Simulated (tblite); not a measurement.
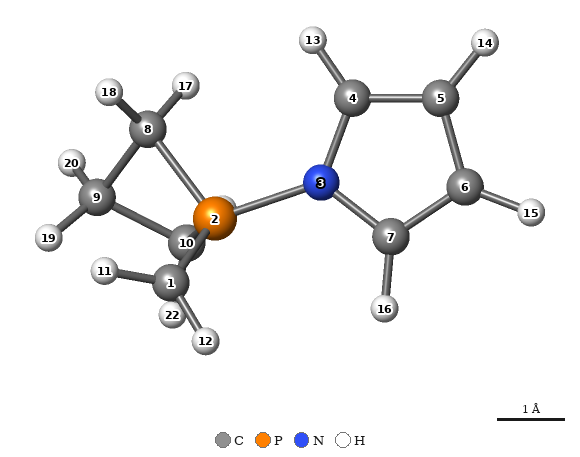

This is the input geometry for a relaxation of C$_{8}$H$_{12}$NP. A ball-and-stick model, seen at a tilt.

Computed with GFN2-xTB geometry optimisation, gas phase (tblite).

```xyz
22

C    -0.8652   -1.4039    1.5597
P    -0.5637   -0.3945    0.3325
N     1.1042    0.0334    0.1540
C     1.6590    1.2674    0.1079
C     3.0108    1.1697   -0.0457
C     3.2985   -0.1837   -0.1312
C     2.1153   -0.8524   -0.0050
C    -1.6287    1.0418    0.1608
C    -2.7134    0.1256   -0.4097
C    -1.5775   -0.6137   -1.1081
H    -1.6360   -1.2058    2.3062
H    -0.3157   -2.3338    1.6660
H     1.1125    2.1760    0.2201
H     3.7408    1.9595   -0.1224
H     4.2876   -0.6379   -0.2621
H     1.9541   -1.9247   -0.0007
H    -1.2936    1.7157   -0.6623
H    -1.8762    1.5730    1.0724
H    -3.2467   -0.4824    0.3248
H    -3.3461    0.7280   -1.0929
H    -1.3168   -0.0766   -2.0268
H    -1.9136   -1.6614   -1.2407
```

> Where does the relaxation end?

Over 188 geometry steps the energy falls by 35.7 kcal/mol. H20 moves most after the best rigid fit: 2.23 Å. By element the largest moves are H 2.23 Å, C 1.13 Å, P 0.43 Å, N 0.25 Å. Near-neighbour distances that change, for instance: P2–C10 1.775 → 1.915 Å, C1–P2 1.617 → 1.695 Å, P2–C8 1.796 → 1.848 Å, P2–N3 1.731 → 1.691 Å. Among the angles between lasting bonds that change: C1–P2–C10 115.6° → 142.1°, N3–P2–C10 119.8° → 102.4°, C8–C9–C10 86.2° → 97.9°. Among other motions, torsion angles change about P2–N3 by about 70°, C8–C9 by about 65°, C9–C10 by about 60°.

History of the run:

| step | E − E(0), kcal/mol |
| --- | --- |
| 0 | 0.00 |
| 1 | -9.80 |
| 2 | -13.25 |
| 3 | -16.55 |
| 4 | -17.78 |
| 5 | -18.88 |
| 6 | -19.73 |
| 7 | -20.34 |
| 8 | -20.91 |
| 9 | -21.58 |
| 10 | -22.54 |
| 19 | -28.55 |
| 29 | -30.57 |
| 38 | -31.14 |
| 47 | -31.56 |
| 57 | -31.91 |
| 66 | -32.13 |
| 76 | -32.43 |
| 85 | -32.64 |
| 94 | -32.90 |
| 104 | -33.56 |
| 113 | -34.43 |
| 122 | -35.17 |
| 132 | -35.41 |
| 141 | -35.51 |
| 151 | -35.53 |
| 160 | -35.57 |
| 169 | -35.58 |
| 179 | -35.64 |
| 188 | -35.66 |

Final geometry:

```xyz
22

C    -0.5506   -0.7278    2.4095
P    -0.6708   -0.4614    0.7397
N     0.8693   -0.0526    0.1743
C     1.6378    0.8763    0.8302
C     2.8357    0.9820    0.1921
C     2.8115    0.0746   -0.8932
C     1.5976   -0.5430   -0.8786
C    -1.7849    0.9191    0.2221
C    -1.9539    0.3054   -1.1816
C    -1.5248   -1.1281   -0.8393
H    -1.5185   -0.9233    2.8588
H     0.1903   -1.4780    2.6664
H     1.2517    1.3760    1.6978
H     3.6470    1.6311    0.4578
H     3.6030   -0.0964   -1.5968
H     1.2093   -1.3032   -1.5272
H    -1.3668    1.9245    0.2630
H    -2.7078    0.9028    0.8027
H    -2.9615    0.3870   -1.5881
H    -1.2571    0.7596   -1.8863
H    -0.9890   -1.6755   -1.6099
H    -2.3779   -1.7299   -0.5169
```

After the run, drawn alike:

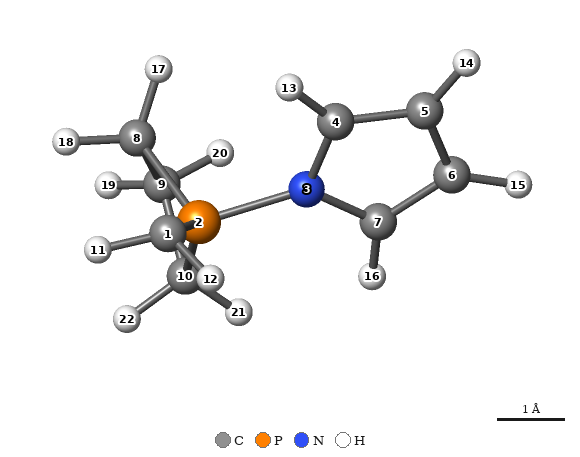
